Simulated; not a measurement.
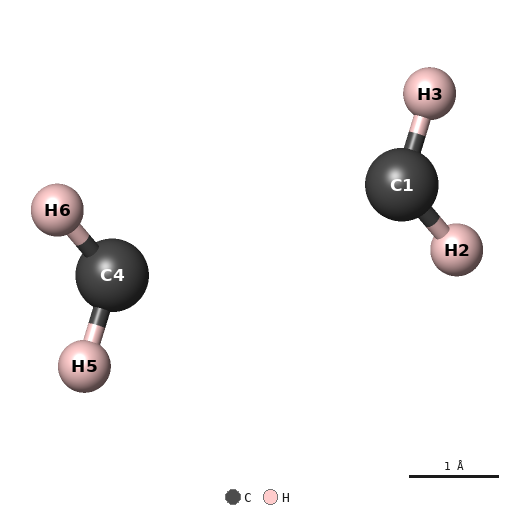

Source: calculation with the program.

Geometry: a fixed input geometry, not necessarily a minimum.

Give these bond angles: H2–C1–H3.

```csv
angle,degrees
H2–C1–H3,116.5
```
